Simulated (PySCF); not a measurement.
Run report: C$_{4}$H$_{5}$FOSi, core-level calculation

C$_{4}$H$_{5}$FOSi, computed with delta-SCF UKS PBE, pcX-2 on the ionised atom, pcseg-1 elsewhere, spin-free X2C (PySCF 2.14.0).

Figures and captions count atoms from 1; the log counts them from 0 in places.

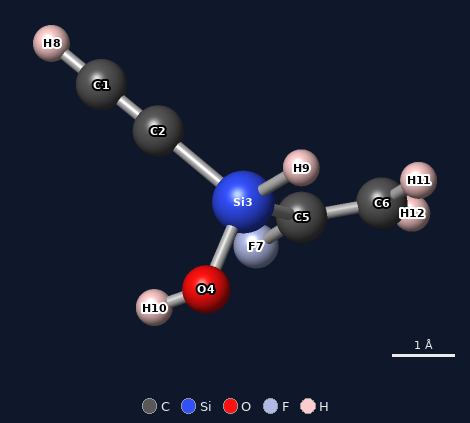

*The structure as given in the input (ball-and-stick view, seen at a tilt; atoms are numbered from 1 in the order of the input).*

Bond lengths as drawn: C–C 1.22 to 1.33 Å, C–F 1.35 Å, C–H 1.08 to 1.09 Å, C–Si 1.83 to 1.88 Å, H–O 0.96 Å, H–Si 1.48 Å and O–Si 1.66 Å.

**Results in brief**

- outcome: converged
- hardware: 1 CPU thread, shared host
- wall time: 23 s
- peak memory: 0.59 GiB

**The input**
```
{"job": {"kind": "xps", "xc": "PBE"}, "charge": 0, "multiplicity": 1}
C      2.644477    -1.326210     0.082025
C      1.745262    -0.506261     0.102884
Si     0.382655     0.721545     0.106581
O      0.662862     1.867722    -1.060355
C     -1.223896    -0.216654    -0.169351
C     -2.278804    -0.194118     0.644751
F     -1.263510    -0.947328    -1.299814
H      3.437019    -2.053403     0.066702
H      0.281503     1.426165     1.407137
H      1.082833     1.563331    -1.870231
H     -2.246620     0.403687     1.557285
H     -3.184090    -0.766529     0.423091
```

The first line tells a small driver script what to run in PySCF; the rest is the geometry in Å.

Command:
```bash
OMP_NUM_THREADS=1 python <driver script> task.json out
```

**Output**
```
ground state, core basis on atom 0 (C), 158 functions
  cycle   1  E = -619.94697076  |g| = 9.04e-01
  cycle   2  E = -619.39039057  |g| = 1.86e+00
  cycle   3  E = -620.09219240  |g| = 3.00e-01
  cycle   4  E = -620.11385993  |g| = 8.14e-02
  cycle   5  E = -620.11429310  |g| = 6.95e-02
  cycle   6  E = -620.11541264  |g| = 2.19e-02
  cycle   7  E = -620.11552200  |g| = 9.02e-03
  cycle   8  E = -620.11553801  |g| = 2.25e-03
  cycle   9  E = -620.11553869  |g| = 1.01e-03
  cycle  10  E = -620.11553806  |g| = 1.97e-04
  E(ground) = -620.11581381 Eh
hole in C 1s of atom 0
[... 130 cycles left out ...]
  cycle   3  E = -589.08060248  |g| = 2.51e+00
  cycle   4  E = -594.41065159  |g| = 7.64e-01
  cycle   5  E = -594.47354518  |g| = 6.76e-01
  cycle   6  E = -594.71082176  |g| = 2.58e-01
  cycle   7  E = -594.72498663  |g| = 1.89e-01
  cycle   8  E = -594.74448597  |g| = 2.58e-02
  cycle   9  E = -594.74487425  |g| = 1.05e-02
  cycle  10  E = -594.74492516  |g| = 4.82e-03
  cycle  11  E = -594.74493453  |g| = 1.91e-03
  cycle  12  E = -594.74493618  |g| = 3.65e-04
  E(ion) = -594.74474808 Eh   <S^2> = 0.7546   hole on atom = 1.000   binding energy = 691.688 eV
```

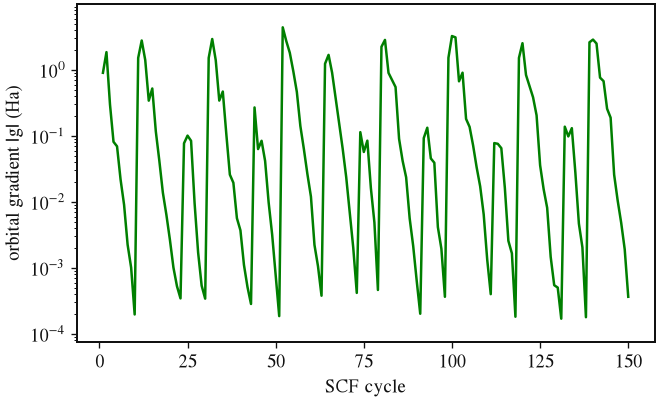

*Convergence of the self-consistent field: orbital gradient |g| against the SCF cycle.*

All cycles printed in the log are drawn one after another.

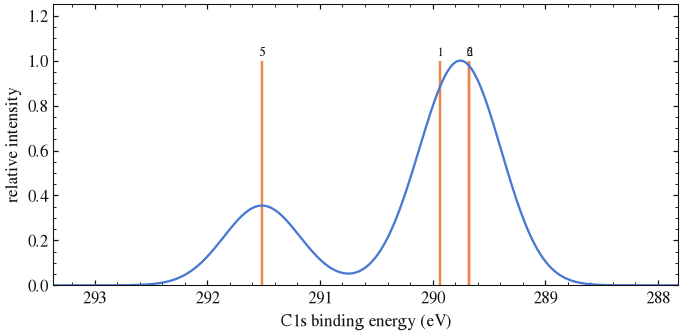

*C1s binding energies by ΔSCF of the atoms computed, labelled by atom number, with a Gaussian envelope of 0.8 eV full width.*

They run from 289.67 eV (atom 6) to 291.51 eV (atom 5).

Hardware used: one thread of Intel Xeon 6975P-C. The machine was shared with other jobs.
